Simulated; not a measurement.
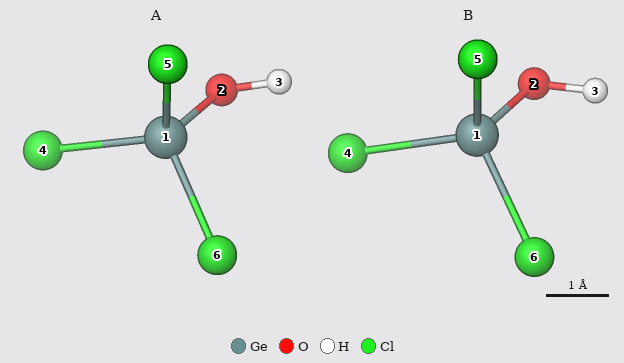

Two geometries of GeHOCl$_{3}$, drawn at one scale. One is the start of a relaxation, the other its converged end. Style: ball-and-stick. Shown at a tilt.

Computed with RHF/def2-SVP. Settings: no spin polarisation; force threshold 0.02 eV/Å; at most 40 steps.

### Which one is relaxed?

Structure A is the relaxed one. The run prepares the start of a later molecular dynamics calculation, from a guessed geometry. Over 5 geometry steps the energy falls by 0.399 eV. The largest force component goes from 2.8 to 0.016 eV/Å. The atom that moves furthest after the best rigid fit is H3 (0.16 Å). By element the largest moves are H 0.16 Å, Cl 0.12 Å, O 0.10 Å, Ge 0.04 Å. Near-neighbour distances that change, for instance: Ge1–Cl4 2.220 → 2.117 Å, Ge1–Cl5 2.218 → 2.130 Å, O2–H3 1.010 → 0.947 Å, Ge1–O2 1.770 → 1.727 Å. Bond angles that change, for instance: Ge1–O2–H3 109.5° → 118.4°, O2–Ge1–Cl4 109.5° → 107.2°.

Limits of the set-up: Hartree-Fock leaves out electron correlation.

Run time: the run behind this (6 atoms in its input) took 12 s on 2 threads of Arm Neoverse V2, with a peak memory of 0.24 GiB. The command was `dft run input.yaml --threads 2 --pin off --max-ram 3072MiB --backend cpu --events-out ev --progress --plain --runs-dir out`. The host was shared with other jobs. The program was a development build.
